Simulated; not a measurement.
# TiTe2 monolayer (1T): modes against biaxial strain in the plane of the sheet, part 2 of 2

Wanted: the shifts of the zone-centre modes of TiTe2 monolayer (1T) with strain.

DFT PBE, scalar-relativistic, plane waves, PAW; PAW set soft_1.

So far. Step 4 (Tight relaxation): The largest force component left is 0.038 meV/Å, within the tolerances set.

## (5) Zone-centre response at rest

Phonons follow from the second derivative of the energy, found here by linear response.

The modes at rest are the reference of the series.

Input file input.yaml:

```yaml
crystal:
  lattice:
    - [3.7539879042, 0.0, 0.0]
    - [-1.8769939521, 3.2510488906, 0.0]
    - [0.0, 0.0, 30.424]
  atoms:
    - { symbol: Ti, position: [0.0, 0.0, 0.328687878] }
    - { symbol: Te, position: [0.3333333333, 0.6666666667, 0.3859427272] }
    - { symbol: Te, position: [0.6666666667, 0.3333333333, 0.2714330288] }
  periodic: [true, true, false]
kpoints:
  mp_grid: { grid: [12, 12, 1] }
hamiltonian:
  xc: pbe
  pseudopotentials: { kind: paw, paw: { folder: soft_1 } }
scf:
  occupations: { method: methfessel_paxton, width: 0.2 }
output:
  eigenvalues: true
phonons:
  method: dfpt
```

Launch:

```console
dft run input.yaml --threads 8 --pin off --max-ram 16384MiB --backend cpu --events-out ev --progress --plain --runs-dir out
```

Numbers of over 12 decimals in the logs are rounded to 6 here.

Log:

```text
Warning: crystal.symmetry: narrowed to the stabiliser of the run's FFT grids — unitary ops 12 → 6. A phonons.method: dfpt run fills in the rows of the dynamical matrix that it does not solve by its symmetry operations, which is exact only for operations that map its FFT grids onto themselves: filled in by any other, the frequencies could depend on the order in which like atoms are typed, or, by more than the grids' own error, on where the crystal sits among the grids' points. Excluded: 6 operations. The run can therefore solve more perturbations, solve them on more k-points, or both, and cost more. [rest of the remark cut]
[...]
Crystal: 3 atoms, lattice volume = 371.307 Å³
Basis set: ecut = 420 eV, 7313 PW (Γ), exchange–correlation on 54×54×432 points (8 copies of the dense FFT grid, shifted against one another)
Bands: 27, of which v1, the nominal top of the filled ones, is band 22 counted from 1 (21 counted from 0)
Symmetry: 12 space group operations
k-points: 43 of 144 (irreducible under 2 space group operations, time reversal used)
[...]
SCF iter   1: F=—  HF=-16462.154143 eV  |F-HF|=—  |Δ(HF+E_count)|=         —  Δρ=1.33e-2  dr2=1.44e0  ethr=3.10e-3  ⟨swp⟩=13.2  Hψ=7604  notcnv=0
[...]
SCF iter  11: F=-16461.850823 eV  HF=-16461.850823 eV  |F-HF|=1.89e-10  |Δ(HF+E_count)|=   1.56e-9  S|Δr|=    0.00e0  Δρ=3.38e-8  dr2=7.50e-12  ethr=1.00e-12  ⟨swp⟩=12.8  Hψ=9515  notcnv=0
SCF 1 converged in 11 iterations: F = -16461.850823 eV  dr2 = 7.50e-12
[...]
DFPT response loops at Γ: preconditioner auto → none (partly filled bands, converged f_vac=0.750); β = 0.50; Broyden in place of MSR1
SCF converged after 11 iterations
[...]
Free energy (F): -16461.850823 eV
[...]
Internal energy: -16461.854846 eV  (E = F + TS)
E sigma→0 (E₀):  -16461.851828 eV
Entropy (-TS):   0.004024 eV (1.341 meV/atom)
Fermi energy:    -4.838960 eV
[...]
--- Band table (eV; the first three rows and the last of 43) ---
  k-point 0: bands = [... 18 lower, -6.3069, -6.2712, -4.4164, -4.4164, -4.3395, -3.6978, -3.6978, -1.4832, ... 1 higher]
  k-point 1: bands = [... 18 lower, -6.2965, -5.9301, -4.8839, -4.6422, -4.3898, -3.6837, -3.5466, -1.9351, ... 1 higher]
  k-point 2: bands = [... 18 lower, -6.2842, -6.0315, -5.7260, -5.0130, -4.4855, -3.6123, -3.3992, -2.5336, ... 1 higher]
  k-point 42: bands = [... 18 lower, -7.4913, -7.1201, -7.0842, -6.4677, -3.9617, -3.7417, -3.4611, -2.8658, ... 1 higher]
--- Phonons (Γ-DFPT): 6 representative perturbations + reference, on 43 of 144 k-points (Σ response iterations 31) ---
  ASR residual: 1.144e-4 → 0.000e0 eV/Å²; symmetrization residual: 2.406e-5 eV/Å²
  The last average, over the group as it would stand without the narrowing to the FFT grids, took up to 3.220e-6 eV/Å² of the zone centre's force constants
  ASR residual per site (eV/Å²): 1.14e-4 4.08e-5 3.46e-5
  Γ frequencies (cm⁻¹): 0.00 0.00 0.00 92.21 92.21 134.03 155.11 155.11 261.80
  non-analytic LO–TO correction: not included (Born effective charges unavailable; polar crystals: no LO–TO splitting at Γ)
```

Run time: 21 s. Hardware: 8 threads of AMD EPYC 9B45 (Zen 5), shared host; peak memory 2 GiB; 2.4 min of CPU time.

The column dr2 measures how far the density is from self-consistency, as an energy; F and HF (Harris–Foulkes) agree once it is small.

Numbers from this step:

```yaml
sum_rule_residual_before_enforcement: 1.14e-4 eV/Å²
point_group: -3m
highest_optical_mode_at_the_zone_centre_no_lo_to_term: 261.8 cm⁻¹
lowest_optical_zone_centre_mode: 92.21 cm⁻¹
```

Patterns of degenerate modes are one choice out of their space. Modes at Γ, with each element's share of the kinetic energy:

| mode | frequency (cm⁻¹) | symmetry | Ti % | Te % |
| --- | --- | --- | --- | --- |
| 1 | 0.0 | acoustic | 16 | 84 |
| 2 | 0.0 | acoustic | 16 | 84 |
| 3 | 0.0 | acoustic | 16 | 84 |
| 4 | 92.2 | Eg | 0 | 100 |
| 5 | 92.2 | Eg | 0 | 100 |
| 6 | 134.0 | A1g | 0 | 100 |
| 7 | 155.1 | Eu | 84 | 16 |
| 8 | 155.1 | Eu | 84 | 16 |
| 9 | 261.8 | A2u | 84 | 16 |

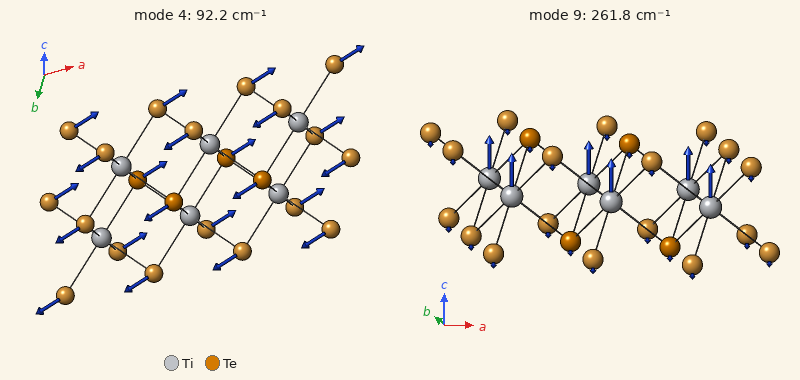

Displacement patterns of modes 4 and 9 at Γ; arrows are exaggerated. 2×1×1 cells are drawn. Some periodic images of atoms are drawn too.

Before it was imposed, the acoustic sum rule was missed by 1.1e-4 eV/Å². Small misses are needed for a sound result but don't prove that mesh and cutoff are converged. The lowest optical mode is real, 92.2 cm⁻¹.

## (6) A member of the series: biaxial strain of +5 % in the plane of the sheet

The cell takes a biaxial strain of +5 % in the plane of the sheet. The cell is held, and the atoms relax in it.

input.yaml, the sections that differ from step 5:

```yaml
crystal:
  lattice:
    - [3.9416872995, 0.0, 0.0]
    - [-1.9708436497, 3.4136013351, 0.0]
    - [0.0, 0.0, 30.424]
  atoms:
    - { symbol: Ti, position: [0.0, 0.0, 0.328687878] }
    - { symbol: Te, position: [0.3333333333, 0.6666666667, 0.383733158] }
    - { symbol: Te, position: [0.6666666667, 0.3333333333, 0.273642598] }
  periodic: [true, true, false]
output:
  forces: true
  stress: true
  eigenvalues: true
relax:
  adjacent_minimum: "off"
  f_tol: 0.001
  max_steps: 60
# kpoints, hamiltonian, scf: as in step 5
# phonons: removed
```

Log:

```text
[...]
--- Relaxed structure (5 steps of the walk, 4 accepted, 0 SCFs on fresh bases) ---
  F+E_penalty+E_count = -16461.75331301 eV   max|allowed force component| = 2.815e-7 eV/Å
  cell:  # Å, volume = 409.3655 Å³
    - [3.941687, -2.8867608666793812e-11, 0.0]
    - [-1.970844, 3.413601, 0.0]
    - [0.0, 0.0, 30.424]
  atoms:
    - { symbol: Ti, position: [0, 0, 0.328688] }
    - { symbol: Te, position: [0.333333, 0.666667, 0.383172] }
    - { symbol: Te, position: [0.666667, 0.333333, 0.274203] }
[key lines of the parts left out:]
SCF converged after 4 iterations
Free energy (F): -16461.753313 eV
Fermi energy:    -4.996679 eV
P = ½ c Tr σ = -2.3189 N/m
```

Elapsed: 3.9 s, on 8 threads; peak memory 1.1 GiB.

Relaxation path:

| step | energy less that of the first step (eV) | largest force component (eV/Å) |
| --- | --- | --- |
| 1 | 0.0000 | 0.1260 |
| 2 | 0.0020 | 0.1774 |
| 3 | -0.0022 | 0.0035 |
| 4 | -0.0022 | 0.0012 |
| 5 | -0.0022 | 0.0000 |

Relaxation step 2 was tried and not accepted.

Forces are held to the 12 operations that the run works with; a distortion that breaks them can't arise in this run.

The atoms that moved most (Å):

| atom | dx | dy | dz | length |
| --- | --- | --- | --- | --- |
| Te2 | 0.000 | 0.000 | -0.017 | 0.017 |
| Te3 | 0.000 | 0.000 | 0.017 | 0.017 |

The relaxed structure:

```
Ti Te
1.0
     3.94169    0.00000    0.00000
    -1.97084    3.41360    0.00000
     0.00000    0.00000   30.42400
Ti Te
1 2
Direct
  0.00000 0.00000 0.32869
  0.33333 0.66667 0.38317
  0.66667 0.33333 0.27420
```

Numbers from this step:

| Item | Value |
| --- | --- |
| area per atom | 4.485 Å² |

The largest force component left is 2.8e-4 meV/Å.

## (7) Zone-centre modes of the member: biaxial strain of +5 % in the plane of the sheet

The zone-centre modes follow for biaxial strain of +5 % in the plane of the sheet.

input.yaml, the sections that differ from step 6:

```yaml
crystal:
  lattice:
    - [3.9416872995, 0.0, 0.0]
    - [-1.9708436497, 3.4136013351, 0.0]
    - [0.0, 0.0, 30.424]
  atoms:
    - { symbol: Ti, position: [0.0, 0.0, 0.328687878] }
    - { symbol: Te, position: [0.3333333333, 0.6666666667, 0.3831724294] }
    - { symbol: Te, position: [0.6666666667, 0.3333333333, 0.2742033266] }
  periodic: [true, true, false]
output:
  eigenvalues: true
phonons:
  method: dfpt
# kpoints, hamiltonian, scf: as in step 6
# relax: removed
```

Log:

```text
[...]
Crystal: 3 atoms, lattice volume = 409.366 Å³
Basis set: ecut = 420 eV, 8117 PW (Γ), exchange–correlation on 54×54×432 points (8 copies of the dense FFT grid, shifted against one another)
Bands: 27, of which v1, the nominal top of the filled ones, is band 22 counted from 1 (21 counted from 0)
Symmetry: 12 space group operations
k-points: 43 of 144 (irreducible under 2 space group operations, time reversal used)
[...]
SCF iter  11: F=-16461.753313 eV  HF=-16461.753313 eV  |F-HF|=1.02e-10  |Δ(HF+E_count)|=   1.86e-9  S|Δr|=    0.00e0  Δρ=1.04e-8  dr2=6.19e-13  ethr=1.00e-12  ⟨swp⟩=13.5  Hψ=8540  notcnv=0
SCF 1 converged in 11 iterations: F = -16461.753313 eV  dr2 = 6.19e-13
[...]
SCF converged after 11 iterations
[...]
Free energy (F): -16461.753313 eV
[...]
Internal energy: -16461.757347 eV  (E = F + TS)
E sigma→0 (E₀):  -16461.754322 eV
Entropy (-TS):   0.004034 eV (1.345 meV/atom)
Fermi energy:    -4.996663 eV
Step filling:    the computed levels leave a gap of 0.0000 eV = 0.0 smearing widths at the electron count; against every level under it full and every level over it empty, smearing changes F+E_penalty+E_count by -1.249 meV and its σ→0 estimate by -2.258 meV
[...]
--- Band table (eV; the first three rows and the last of 43) ---
  k-point 0: bands = [... 18 lower, -6.8173, -5.9442, -4.7563, -4.7563, -4.3944, -4.3545, -4.3545, -1.9610, ... 1 higher]
  k-point 1: bands = [... 18 lower, -6.8043, -5.7686, -5.2667, -5.0325, -4.5969, -4.1365, -4.0561, -2.3554, ... 1 higher]
  k-point 2: bands = [... 18 lower, -6.7756, -6.2751, -5.5828, -5.4189, -4.6938, -3.9351, -3.8984, -2.8778, ... 1 higher]
  k-point 42: bands = [... 18 lower, -7.6097, -7.1080, -7.0815, -6.4096, -4.3404, -4.0438, -3.9895, -3.0937, ... 1 higher]
[...]
ASR residual: 1.180e-4 → 0.000e0 eV/Å²; symmetrization residual: 8.615e-5 eV/Å²
[...]
ASR residual per site (eV/Å²): 1.18e-4 6.13e-5 5.47e-5
  Γ frequencies (cm⁻¹): 0.00 0.00 0.00 92.29 92.29 126.12 131.86 131.86 226.20
[...]
```

Elapsed: 22 s, on 8 threads; peak memory 2.2 GiB; 2.6 min of CPU time.

This step gave:

| Property | Result |
| --- | --- |
| sum-rule residual before enforcement | 1.18e-4 eV/Å² |
| highest optical mode at the zone centre (no LO-TO term) | 226.2 cm⁻¹ |
| lowest optical zone-centre mode | 92.29 cm⁻¹ |

Patterns of degenerate modes are one choice out of their space. The modes at Γ (shares of kinetic energy by element, %):

| mode | frequency (cm⁻¹) | symmetry | Ti % | Te % |
| --- | --- | --- | --- | --- |
| 1 | 0.0 | acoustic | 16 | 84 |
| 2 | 0.0 | acoustic | 16 | 84 |
| 3 | 0.0 | acoustic | 16 | 84 |
| 4 | 92.3 | Eg | 0 | 100 |
| 5 | 92.3 | Eg | 0 | 100 |
| 6 | 126.1 | A1g | 0 | 100 |
| 7 | 131.9 | Eu | 84 | 16 |
| 8 | 131.9 | Eu | 84 | 16 |
| 9 | 226.2 | A2u | 84 | 16 |

The lowest optical mode is real, 92.3 cm⁻¹, and the highest lies at 226.2 cm⁻¹.

For the highest optical mode at the zone centre (no LO-TO term), step 5 gave 262 cm⁻¹; this run, with strain 5 %, gives 226 cm⁻¹ (-14 %).

## (8) A member of the series: biaxial strain of -3 % in the plane of the sheet

The cell takes a biaxial strain of -3 % in the plane of the sheet. The cell is held, and the atoms relax in it.

input.yaml, the sections that differ from step 7:

```yaml
crystal:
  lattice:
    - [3.6413682672, 0.0, 0.0]
    - [-1.8206841336, 3.1535174239, 0.0]
    - [0.0, 0.0, 30.424]
  atoms:
    - { symbol: Ti, position: [0.0, 0.0, 0.328687878] }
    - { symbol: Te, position: [0.3333333333, 0.6666666667, 0.3870403005] }
    - { symbol: Te, position: [0.6666666667, 0.3333333333, 0.2703354555] }
  periodic: [true, true, false]
output:
  forces: true
  stress: true
  eigenvalues: true
relax:
  adjacent_minimum: "off"
  f_tol: 0.001
  max_steps: 60
# kpoints, hamiltonian, scf: as in step 7
# phonons: removed
```

Log:

```text
[...]
Crystal: 3 atoms, lattice volume = 349.362 Å³
Basis set: ecut = 420 eV, 6749 PW (Γ), exchange–correlation on 50×50×432 points (8 copies of the dense FFT grid, shifted against one another)
Bands: 27, of which v1, the nominal top of the filled ones, is band 22 counted from 1 (21 counted from 0)
Symmetry: 12 space group operations
[...]
--- Relaxed structure (5 steps of the walk, 4 accepted, 0 SCFs on fresh bases) ---
  F+E_penalty+E_count = -16461.80975404 eV   max|allowed force component| = 1.981e-6 eV/Å
  cell:  # Å, volume = 349.3624 Å³
    - [3.641368, 0.0, 0.0]
    - [-1.820684, 3.153517, 0.0]
    - [0.0, 0.0, 30.424]
  atoms:
    - { symbol: Ti, position: [0, 0, 0.328687878] }
    - { symbol: Te, position: [0.333333, 0.666667, 0.387583] }
    - { symbol: Te, position: [0.666667, 0.333333, 0.269792] }
[key lines of the parts left out:]
SCF converged after 4 iterations
Free energy (F): -16461.809754 eV
Fermi energy:    -4.676153 eV
P = ½ c Tr σ = 1.9230 N/m
```

The job ended after 3.6 s (8 threads; peak memory 0.96 GiB).

Step by step:

| step | energy less that of the first step (eV) | largest force component (eV/Å) |
| --- | --- | --- |
| 1 | 0.0000 | 0.1495 |
| 2 | 0.0033 | 0.2239 |
| 3 | -0.0025 | 0.0053 |
| 4 | -0.0025 | 0.0014 |
| 5 | -0.0025 | 0.0000 |

Relaxation step 2 was tried and not accepted.

Forces are held to the 12 operations that the run works with; a distortion that breaks them can't arise in this run.

The atoms that moved most (Å):

| atom | dx | dy | dz | length |
| --- | --- | --- | --- | --- |
| Te2 | 0.000 | 0.000 | 0.017 | 0.017 |
| Te3 | 0.000 | 0.000 | -0.017 | 0.017 |

Final coordinates:

```cif
data_structure
_symmetry_space_group_name_H-M 'P 1'
_symmetry_Int_Tables_number 1
_cell_length_a 3.6414
_cell_length_b 3.6414
_cell_length_c 30.4240
_cell_angle_alpha 90.000
_cell_angle_beta 90.000
_cell_angle_gamma 120.000
_cell_volume 349.36
loop_
_atom_site_label
_atom_site_type_symbol
_atom_site_fract_x
_atom_site_fract_y
_atom_site_fract_z
_atom_site_occupancy
Ti1 Ti 0.00000 0.00000 0.32869 1
Te2 Te 0.33333 0.66667 0.38758 1
Te3 Te 0.66667 0.33333 0.26979 1
```

Numbers from this step:

```yaml
area_per_atom: 3.828 Å²
```

The largest force component left is 0.0020 meV/Å.

## (9) Modes of this member: biaxial strain of -3 % in the plane of the sheet

The zone-centre modes follow for biaxial strain of -3 % in the plane of the sheet.

input.yaml, the sections that differ from step 8:

```yaml
crystal:
  lattice:
    - [3.6413682672, 0.0, 0.0]
    - [-1.8206841336, 3.1535174239, 0.0]
    - [0.0, 0.0, 30.424]
  atoms:
    - { symbol: Ti, position: [0.0, 0.0, 0.328687878] }
    - { symbol: Te, position: [0.3333333333, 0.6666666667, 0.3875833031] }
    - { symbol: Te, position: [0.6666666667, 0.3333333333, 0.2697924529] }
  periodic: [true, true, false]
output:
  eigenvalues: true
phonons:
  method: dfpt
# kpoints, hamiltonian, scf: as in step 8
# relax: removed
```

Log:

```text
[...]
Crystal: 3 atoms, lattice volume = 349.362 Å³
Basis set: ecut = 420 eV, 6749 PW (Γ), exchange–correlation on 50×50×432 points (8 copies of the dense FFT grid, shifted against one another)
Bands: 27, of which v1, the nominal top of the filled ones, is band 22 counted from 1 (21 counted from 0)
Symmetry: 12 space group operations
[...]
k-point 2: bands = [... 18 lower, -5.9362, -5.9283, -5.6720, -4.7215, -4.3804, -3.4107, -3.0170, -2.3016, ... 1 higher]
  k-point 42: bands = [... 18 lower, -7.4261, -7.1043, -7.0830, -6.4807, -3.7038, -3.6167, -3.0520, -2.7183, ... 1 higher]
[...]
ASR residual: 8.812e-5 → 0.000e0 eV/Å²; symmetrization residual: 5.685e-5 eV/Å²
[...]
ASR residual per site (eV/Å²): 7.27e-5 8.81e-5 8.62e-5
  Γ frequencies (cm⁻¹): 0.00 0.00 0.00 91.44 91.44 137.84 176.87 176.87 278.55
[...]
[key lines of the parts left out:]
SCF converged after 12 iterations
Free energy (F): -16461.809754 eV
Fermi energy:    -4.676137 eV
```

Wall time 19 s (8 threads); peak memory 1.9 GiB.

Numbers from this step:

```yaml
sum_rule_residual_before_enforcement: 8.81e-5 eV/Å²
highest_optical_mode_at_the_zone_centre_no_lo_to_term: 278.6 cm⁻¹
lowest_optical_zone_centre_mode: 91.44 cm⁻¹
```

Patterns of degenerate modes are one choice out of their space. The modes at Γ (shares of kinetic energy by element, %):

| mode | frequency (cm⁻¹) | symmetry | Ti % | Te % |
| --- | --- | --- | --- | --- |
| 1 | 0.0 | acoustic | 16 | 84 |
| 2 | 0.0 | acoustic | 16 | 84 |
| 3 | 0.0 | acoustic | 16 | 84 |
| 4 | 91.4 | Eg | 0 | 100 |
| 5 | 91.4 | Eg | 0 | 100 |
| 6 | 137.8 | A1g | 0 | 100 |
| 7 | 176.9 | Eu | 84 | 16 |
| 8 | 176.9 | Eu | 84 | 16 |
| 9 | 278.6 | A2u | 84 | 16 |

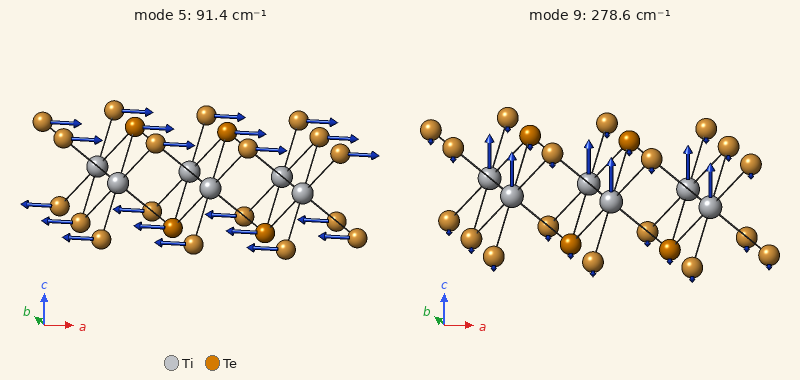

Displacement patterns of modes 5 and 9 at Γ; arrows are exaggerated. 2×1×1 cells are drawn. Some periodic images of atoms are drawn too.

The lowest optical mode is real, 91.4 cm⁻¹, and the highest lies at 278.6 cm⁻¹.

Between step 5 and this run (strain -3 %) the value for the highest optical mode at the zone centre (no LO-TO term) moves from 262 cm⁻¹ to 279 cm⁻¹ (+6 %).

## (10) All members side by side

The members are set side by side, also those not shown above.

Energies are extrapolated to zero smearing, and E0 is that at rest; the cell is clamped and the atoms are relaxed; all runs use 12×12×1 k points and Methfessel-Paxton smearing of 0.2 eV. State of the crystal along the series:

| strain (%) | E - E0 (meV/atom) |
| --- | --- |
| -3 | 13.62 |
| -2 | 5.912 |
| -1 | 1.459 |
| 0 | 0 |
| 1 | 1.392 |
| 2 | 5.526 |
| 3 | 12.22 |
| 4 | 21.27 |
| 5 | 32.5 |

Optical modes are counted from below at rest and tracked from member to member by their patterns, and modes that stay within 0.3 cm⁻¹ of each other stand once; labels, where given, are those at rest; the cell is clamped and the atoms are relaxed; all runs use 12×12×1 k points and Methfessel-Paxton smearing of 0.2 eV. Optical modes along the series:

| strain (%) | optical mode 1 Eg (cm⁻¹) | optical mode 2 A1g (cm⁻¹) | optical mode 3 Eu (cm⁻¹) | optical mode 4 A2u (cm⁻¹) |
| --- | --- | --- | --- | --- |
| -3 | 91.44 | 137.8 | 176.9 | 278.6 |
| -2 | 91.77 | 136.6 | 171.4 | 273.2 |
| -1 | 92.01 | 135.2 | 163.8 | 267.7 |
| 0 | 92.21 | 134 | 155.1 | 261.8 |
| 1 | 92.39 | 132.8 | 146.6 | 255.5 |
| 2 | 92.5 | 131.3 | 139.8 | 248.7 |
| 3 | 92.52 | 129.5 | 135.5 | 241.5 |
| 4 | 92.46 | 127.8 | 133.3 | 234 |
| 5 | 92.29 | 126.1 | 131.9 | 226.2 |

Value and slope at zero strain of a cubic (a lower polynomial where under five rows exist) through the rows within 2 % of rest. Slopes at rest:

| mode | frequency (cm⁻¹) | shift per percent of strain (cm⁻¹) |
| --- | --- | --- |
| optical mode 1 Eg | 92.2 | 0.19 |
| optical mode 2 A1g | 134 | -1.2 |
| optical mode 3 Eu | 155.1 | -8.87 |
| optical mode 4 A2u | 261.8 | -6.1 |

## (11) Outcome

| Quantity | Value |
| --- | --- |
| members | 9 |
| highest optical mode at the zone centre (no LO-TO term), at rest | 261.8 cm⁻¹ |
| optical mode 1 Eg, shift per percent | 0.19 cm⁻¹ |
| optical mode 2 A1g, shift per percent | -1.20 cm⁻¹ |
| optical mode 3 Eu, shift per percent | -8.87 cm⁻¹ |
| optical mode 4 A2u, shift per percent | -6.10 cm⁻¹ |

What this shows: The fastest shift in the table of slopes is -8.9 cm⁻¹ for each percent (optical mode 3 Eu). These are harmonic frequencies at zero temperature: anharmonic shifts, linewidths and thermal expansion are left out. Spin-orbit coupling is left out, which can matter for the heavy elements here. With no gap, or one that is small against the smearing, the frequencies hang on the k mesh and the smearing, most of all near Kohn anomalies. A semilocal functional can close a gap that the real compound would have, so the metallic treatment may be an artefact of the level. The starting cell was built on a prototype and not taken from a measurement. Only the zone centre was solved, so an instability at another wavevector cannot show here.

[Logs are printed without paths, hosts, clocks, repeated set-up lines and the standing remarks that a program may print on its own settings, such as how far it seeks lower states.]

[Hosts, paths, dates, database ids (printed as entryN), source tags and the programs' standing remarks are cut or masked in the printed files.]
